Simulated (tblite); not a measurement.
**Molecular dynamics of C$_{6}$H$_{5}$ClO (part 1 of 2)**

System: C$_{6}$H$_{5}$ClO.
Method: GFN2-xTB Langevin dynamics, gas phase (tblite 0.8.0).

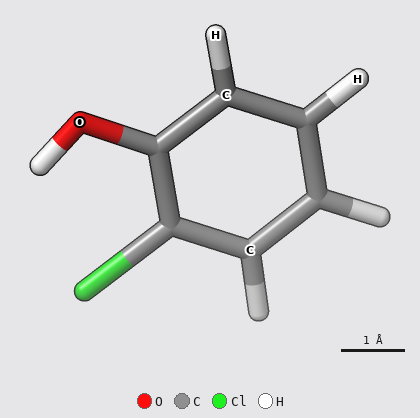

Figure 1. The input geometry (stick view, seen at a tilt). Bond lengths as drawn: C–C 1.38 to 1.40 Å, C–Cl 1.75 Å, C–H 1.08 Å, C–O 1.35 Å and H–O 0.97 Å.

## Input
```
{"job": {"dt": 1.5, "steps": 8000, "equilibration": 400, "friction": 0.005, "h_mass": 4.0, "temperature": 100, "xc": "GFN2-xTB", "basis": "xTB", "kind": "md"}, "charge": 0, "multiplicity": 1}
O     -1.825190    -2.014508     1.578984
C     -1.467972    -1.418753     0.423614
C     -0.221957    -0.806628     0.324351
C      0.163444    -0.189819    -0.850199
C     -0.683739    -0.171387    -1.945595
C     -1.926404    -0.776257    -1.866587
C     -2.308737    -1.391904    -0.690342
Cl    -3.871149    -2.161955    -0.568113
H     -2.715250    -2.387275     1.474632
H      0.424850    -0.830256     1.186444
H      1.133482     0.279263    -0.909684
H     -0.382172     0.310866    -2.862010
H     -2.597295    -0.771427    -2.711502
```

The first line tells a small driver script what to run in tblite; the rest is the geometry in Å.

Run on 1 CPU thread, shared host.

Command:
```bash
OMP_NUM_THREADS=1 python <driver script> task.json out
```

## Output
```
t/fs     T/K   E - E0/eV
     0.0    115.4    -0.0000
   525.0     66.6     0.1860
  1050.0     84.0     0.0948
  1575.0    115.0     0.1607
  2100.0    103.9     0.1434
  2625.0     99.2     0.1022
  3150.0     88.8     0.1183
  3675.0    126.5     0.1295
  4200.0    100.1     0.1737
  4725.0     83.8     0.1083
  5250.0    115.9     0.1231
  5775.0     80.6     0.1443
  6300.0    127.0     0.1405
  6825.0    108.5     0.1471
  7350.0    123.6     0.1949
  7875.0    112.1     0.1244
  8400.0     70.7     0.1240
  8925.0    176.0     0.1520
  9450.0     96.2     0.1576
  9975.0    114.9     0.0963
 10500.0     87.2     0.1011
 11025.0     95.1     0.1320
 11550.0     95.3     0.1140
 12075.0     88.1     0.1423
 12600.0     68.9     0.1356
```

## Trajectory as extended XYZ (Å, eV, eV/Å), 25 frames, from step=0 to step=8400
```
13
Properties=species:S:1:pos:R:3:forces:R:3 step=0 time_fs=0.0 energy=-653.27012 temperature=115.4
O    -1.8252   -2.0145    1.5790    0.0000  -0.0010   0.0000
C    -1.4680   -1.4188    0.4236    0.0000   0.0000   0.0000
C    -0.2220   -0.8066    0.3244    0.0000   0.0000   0.0010
C     0.1634   -0.1898   -0.8502    0.0000  -0.0010   0.0010
C    -0.6837   -0.1714   -1.9456    0.0020  -0.0020  -0.0010
C    -1.9264   -0.7763   -1.8666   -0.0010   0.0030   0.0010
C    -2.3087   -1.3919   -0.6903    0.0000  -0.0030  -0.0030
Cl   -3.8711   -2.1620   -0.5681    0.0000   0.0010   0.0000
H    -2.7152   -2.3873    1.4746    0.0000   0.0000   0.0000
H     0.4248   -0.8303    1.1864    0.0020   0.0010   0.0010
H     1.1335    0.2793   -0.9097   -0.0020   0.0020  -0.0020
H    -0.3822    0.3109   -2.8620    0.0000  -0.0010   0.0000
H    -2.5973   -0.7714   -2.7115    0.0000   0.0010   0.0000
13
Properties=species:S:1:pos:R:3:forces:R:3 step=350 time_fs=525.0 energy=-653.08409 temperature=66.6
O    -2.5889   -1.7011    1.2589    0.5610   0.2470  -0.4070
C    -1.8803   -1.4802    0.1059   -0.1110  -0.1900   0.8020
C    -0.5939   -0.9722    0.2116    0.4830   1.1920   1.0750
C     0.2097   -0.6738   -0.8783    0.6350  -0.1600   1.0850
C    -0.2306   -1.0308   -2.1118    0.0100   0.0020  -1.8240
C    -1.4934   -1.5367   -2.2667   -1.4360  -0.7280  -0.0070
C    -2.3296   -1.7640   -1.1684    0.2910  -0.1880  -0.5660
Cl   -3.8887   -2.5074   -1.3180   -0.1690   0.0200  -0.2400
H    -3.4397   -2.1381    1.1180    0.0690   0.0330  -0.4190
H    -0.2902   -0.6488    1.2176   -0.0040  -0.3770  -0.4830
H     1.2159   -0.2692   -0.7577   -0.4320  -0.0810   0.1570
H     0.3379   -0.9219   -3.0432    0.0380   0.1560   0.6260
H    -1.8619   -1.8083   -3.2529    0.0650   0.0730   0.2010
13
Properties=species:S:1:pos:R:3:forces:R:3 step=700 time_fs=1050.0 energy=-653.17536 temperature=84.0
O    -1.9372   -1.2802    1.0520   -1.1030  -0.2470   0.5900
C    -1.1677   -1.2868   -0.0225    0.2950   0.1040  -0.6690
C     0.1340   -0.8510    0.1297    0.5580   0.1070   0.0850
C     1.0009   -0.8927   -0.9414   -0.3050  -0.4930  -0.4860
C     0.5949   -1.3714   -2.1900   -0.1870   0.5170   0.0800
C    -0.7401   -1.6909   -2.3835    0.2420  -0.0660   0.7980
C    -1.5916   -1.6739   -1.2891   -0.1710  -0.1910  -0.2840
Cl   -3.2459   -2.2186   -1.5110    0.0650   0.1170   0.1590
H    -2.8032   -1.6386    0.7893   -0.0550   0.0690   0.1850
H     0.4091   -0.5239    1.1302    0.1460  -0.0330  -0.3830
H     2.0152   -0.6108   -0.8245    0.6750   0.2600   0.1830
H     1.2884   -1.4059   -3.0262   -0.1610   0.0020   0.2670
H    -1.1395   -2.0035   -3.3186    0.0030  -0.1460  -0.5240
13
Properties=species:S:1:pos:R:3:forces:R:3 step=1050 time_fs=1575.0 energy=-653.10939 temperature=115.0
O    -1.8762   -1.5010    0.8160   -1.0940  -0.2980  -0.0890
C    -1.2636   -1.3108   -0.3679   -0.0490  -0.0210  -0.3930
C     0.0893   -0.9673   -0.3674   -0.3740  -0.1020   1.1510
C     0.8376   -0.7802   -1.4882   -0.1970  -0.4250  -1.0110
C     0.1988   -1.0008   -2.7024   -0.1580   0.2520  -0.5770
C    -1.1674   -1.2621   -2.7558   -0.5200   0.2570  -1.0130
C    -1.9226   -1.4211   -1.6028    0.9590   0.2880   0.2470
Cl   -3.6272   -1.6725   -1.6336   -0.2430  -0.1260  -0.0390
H    -2.8301   -1.7642    0.6683    1.0780   0.3500   0.0460
H     0.5399   -0.8554    0.5974    0.1150   0.0610   0.3850
H     1.8847   -0.5259   -1.4229   -0.1060  -0.0130  -0.0740
H     0.7253   -0.9149   -3.6512   -0.0420   0.0480   0.3000
H    -1.6926   -1.2493   -3.7486    0.6310  -0.2700   1.0680
13
Properties=species:S:1:pos:R:3:forces:R:3 step=1400 time_fs=2100.0 energy=-653.12674 temperature=103.9
O    -1.1425   -1.9512    0.2566   -0.1470   0.1210  -0.3810
C    -1.0330   -1.2947   -0.9255    0.7600   0.5960   0.8690
C     0.0416   -0.4031   -1.0590    0.4870  -0.3730   1.0360
C     0.2491    0.2463   -2.2361   -1.0890   0.2830  -0.4470
C    -0.6884    0.1043   -3.2613    0.9560   0.6730  -0.5070
C    -1.7776   -0.7193   -3.1683    0.1510  -0.0480  -0.0130
C    -1.9386   -1.3723   -1.9589   -0.6500  -0.7450  -0.2850
Cl   -3.3138   -2.4119   -1.7085   -0.2310  -0.1680  -0.0570
H    -1.9525   -2.4806    0.2491   -0.0900  -0.0710  -0.0210
H     0.7174   -0.2432   -0.2050   -0.4220  -0.3120  -0.4810
H     1.0163    0.9739   -2.3444    0.5380   0.2000  -0.0420
H    -0.5024    0.6940   -4.1491   -0.1770  -0.1800  -0.1590
H    -2.4235   -0.8560   -4.0311   -0.0870   0.0230   0.4870
13
Properties=species:S:1:pos:R:3:forces:R:3 step=1750 time_fs=2625.0 energy=-653.16792 temperature=99.2
O    -0.3749   -2.6263    0.2179    0.3800   0.7660  -0.1160
C    -0.6525   -1.6664   -0.6990   -0.8630  -0.3010  -0.5390
C     0.0976   -0.5041   -0.7489   -0.2340   0.3530  -0.5810
C    -0.1811    0.4835   -1.6849    0.2460   0.4290  -0.2670
C    -1.2221    0.3245   -2.6061    0.4930   0.7680   0.2590
C    -1.9936   -0.8039   -2.5899   -0.3170  -1.2760   0.9430
C    -1.7166   -1.7855   -1.6211    0.2700   0.3280  -0.0210
Cl   -2.7102   -3.2051   -1.4547   -0.1230  -0.0350  -0.2090
H    -1.0275   -3.3260    0.1793   -0.3890  -0.3230  -0.1610
H     0.8721   -0.4163   -0.0311    0.5780   0.2350   0.3600
H     0.4376    1.4062   -1.7299   -0.5490  -0.8270   0.1580
H    -1.4851    1.1199   -3.2957    0.2620  -0.1220   0.0580
H    -2.8422   -0.9361   -3.2541    0.2450   0.0040   0.1160
13
Properties=species:S:1:pos:R:3:forces:R:3 step=2100 time_fs=3150.0 energy=-653.15180 temperature=88.8
O    -0.5371   -2.3591    1.0409    0.7830   0.5520   0.5070
C    -0.7515   -1.5354    0.0033   -0.2020   0.1920   0.1320
C    -0.0566   -0.3207   -0.0312   -0.1250  -0.7730  -0.0130
C    -0.2350    0.5091   -1.1071   -0.1690   0.7870  -0.2160
C    -1.1922    0.2740   -2.0720   -0.3850  -1.0940  -0.4650
C    -1.9169   -0.9429   -2.0314    0.7810   1.4480   0.3430
C    -1.6956   -1.8236   -0.9928    0.1710   0.4290   0.0280
Cl   -2.6851   -3.2454   -0.8475    0.0880  -0.1750   0.0200
H    -1.1080   -3.1166    1.0423   -0.6500  -0.6440  -0.2710
H     0.6107   -0.0532    0.7742    0.0130  -0.2330  -0.0870
H     0.3366    1.4197   -1.1581    0.0610   0.1830   0.0260
H    -1.3455    0.9910   -2.8851    0.0080  -0.4530   0.3800
H    -2.6715   -1.1210   -2.7569   -0.3760  -0.2180  -0.3850
13
Properties=species:S:1:pos:R:3:forces:R:3 step=2450 time_fs=3675.0 energy=-653.14063 temperature=126.5
O     0.2740   -2.6749    0.6374    0.0060   0.5630   0.0750
C    -0.3286   -1.7719   -0.1695    0.8640   0.6640   0.2060
C     0.0927   -0.4298   -0.1224   -0.4820  -0.4410   0.0290
C    -0.4745    0.4972   -0.9846    0.4030   0.8920   0.2900
C    -1.4741    0.1359   -1.8642   -0.4160  -0.2870  -0.5730
C    -1.8839   -1.1938   -1.9248   -0.4070   0.3420   0.0030
C    -1.3022   -2.1160   -1.0822   -0.4370  -0.1920  -0.0880
Cl   -1.9296   -3.7361   -1.0292    0.0070  -0.3120  -0.1240
H    -0.1035   -3.5383    0.4600   -0.2010  -0.4490  -0.0410
H     0.7628   -0.2079    0.6920    0.2300   0.3100  -0.2900
H    -0.1698    1.5662   -0.9978   -0.0890  -0.9550   0.3160
H    -1.9512    0.8951   -2.4949    0.2680  -0.4680   0.2380
H    -2.7084   -1.5447   -2.5412    0.2530   0.3330  -0.0410
13
Properties=species:S:1:pos:R:3:forces:R:3 step=2800 time_fs=4200.0 energy=-653.09637 temperature=100.1
O     1.1051   -2.6526   -0.1704   -0.3490   0.3190  -0.4020
C     0.2228   -1.9934   -0.9774    0.6040  -0.5570   0.0390
C     0.3877   -0.6257   -1.1412   -1.2890   0.0530  -0.0140
C    -0.5331    0.0831   -1.9101    0.7270  -0.3290   0.1830
C    -1.5641   -0.5635   -2.5584   -0.1460  -0.1670   0.0420
C    -1.7423   -1.9351   -2.4229    2.1260   0.8990   1.0170
C    -0.7877   -2.6421   -1.6909   -0.7730  -0.2620   0.0720
Cl   -1.0281   -4.3923   -1.5132    0.2890   0.5270   0.0280
H     0.9772   -3.6008   -0.2793   -0.1180  -0.2420   0.0510
H     1.0611   -0.1020   -0.5055    0.6000   0.0980   0.0400
H    -0.3415    1.1338   -1.9925   -0.3250   0.3300  -0.1820
H    -2.2823   -0.0242   -3.1443   -0.0990   0.2540  -0.1070
H    -2.5546   -2.3988   -2.8587   -1.2460  -0.9240  -0.7670
13
Properties=species:S:1:pos:R:3:forces:R:3 step=3150 time_fs=4725.0 energy=-653.16186 temperature=83.8
O     1.1674   -2.9941   -0.5919   -0.4350   0.5900   0.1060
C     0.1205   -2.5505   -1.3398    0.9080  -0.6250  -0.4780
C     0.0600   -1.2067   -1.6686   -0.1550   0.4800  -0.2350
C    -0.8907   -0.7752   -2.5905    0.1960   0.5630   0.5890
C    -1.7577   -1.6667   -3.1835   -0.2930   0.3920  -0.1660
C    -1.7216   -3.0002   -2.8508    0.4000  -0.6190   0.3110
C    -0.7508   -3.4531   -1.9658   -0.2860   0.1610   0.3750
Cl   -0.6169   -5.1360   -1.4532   -0.2070   0.2830  -0.3280
H     1.0746   -3.9414   -0.4490   -0.0560  -0.3210   0.0060
H     0.7902   -0.5380   -1.2101   -0.3950  -0.1840  -0.1820
H    -1.0272    0.2874   -2.7913    0.3300  -0.3010  -0.0270
H    -2.4842   -1.2938   -3.8977    0.0640  -0.1780   0.1220
H    -2.4243   -3.6816   -3.2886   -0.0710  -0.2420  -0.0920
13
Properties=species:S:1:pos:R:3:forces:R:3 step=3500 time_fs=5250.0 energy=-653.14704 temperature=115.9
O     1.0609   -2.7477   -0.6395   -0.0480   0.1880  -0.5840
C     0.2698   -2.5544   -1.7332    0.0700  -0.1030   0.6280
C     0.0214   -1.2646   -2.2132   -0.2310  -1.0240  -0.1010
C    -0.9320   -1.1030   -3.2014    0.0890  -0.1510   0.1790
C    -1.6406   -2.1808   -3.7348    0.7530   0.7290   0.7610
C    -1.3721   -3.4427   -3.2918    1.0220  -0.2430   0.4850
C    -0.3897   -3.6236   -2.3288   -0.2440  -0.1280   0.0000
Cl   -0.0187   -5.2424   -1.7965    0.0140  -0.0520   0.0940
H     1.0720   -3.6977   -0.4391    0.0380   0.0420  -0.0150
H     0.5920   -0.4793   -1.7741    0.0070   0.4740   0.0650
H    -1.1312   -0.1030   -3.5099   -0.1960   0.4080  -0.3690
H    -2.3922   -2.0584   -4.4523   -0.7900   0.3930  -0.8380
H    -1.8321   -4.3028   -3.7010   -0.4820  -0.5320  -0.3040
13
Properties=species:S:1:pos:R:3:forces:R:3 step=3850 time_fs=5775.0 energy=-653.12580 temperature=80.6
O     1.1073   -2.0916   -0.2408    0.4110   0.0590   0.4340
C     0.2958   -2.2503   -1.2947    0.2050   0.7050  -0.4650
C    -0.0567   -1.1206   -2.0693    0.2540  -0.4900   0.8720
C    -0.9130   -1.2649   -3.1180   -0.4210  -1.0210  -0.0240
C    -1.4670   -2.5203   -3.4246   -0.2390   1.0010  -0.5360
C    -1.0666   -3.6348   -2.7617    1.1990   0.2570   0.9900
C    -0.1261   -3.4838   -1.7267   -0.7930  -0.4220  -0.7160
Cl    0.5170   -4.9101   -1.0110    0.1760  -0.3910   0.4350
H     1.3679   -2.9513    0.1423   -0.2070   0.1630  -0.2310
H     0.3472   -0.1692   -1.7716    0.0390   0.0670  -0.0320
H    -1.1653   -0.4346   -3.7191   -0.2580   0.6890  -0.4120
H    -2.2085   -2.5874   -4.2072    0.0810  -0.0270  -0.0630
H    -1.3437   -4.6215   -3.0220   -0.4450  -0.5890  -0.2520
13
Properties=species:S:1:pos:R:3:forces:R:3 step=4200 time_fs=6300.0 energy=-653.12963 temperature=127.0
O     1.1237   -2.3204    0.2288   -0.8830  -1.2650  -0.5410
C     0.3448   -2.4199   -0.8924    0.1460   0.2490  -0.2340
C     0.0251   -1.2506   -1.5634   -0.2450   0.0410  -1.0230
C    -0.6927   -1.2650   -2.7654    0.3230  -0.7070   1.0480
C    -1.1811   -2.4772   -3.2194   -0.5820   0.2430  -1.0260
C    -0.9197   -3.6791   -2.5698    0.0640   0.2860  -0.1350
C    -0.1135   -3.6346   -1.4513    0.2470   0.2020   0.7790
Cl    0.3615   -5.1001   -0.6150   -0.1200   0.0260  -0.0730
H     1.0911   -3.2338    0.5928    0.3910   0.5140   0.1220
H     0.4000   -0.3171   -1.2150    0.2000   0.3470   0.3960
H    -0.8680   -0.3437   -3.2864   -0.1010   0.0460  -0.0930
H    -1.7805   -2.4478   -4.1472    0.3430  -0.3120   0.6190
H    -1.3154   -4.6204   -2.9501    0.2180   0.3300   0.1610
```

The tblite run behind this (13 atoms in its input) took 58 s of wall time on one thread of AMD EPYC 7B13, with a peak memory of 0.34 GiB. The machine was shared, so the time is rough.
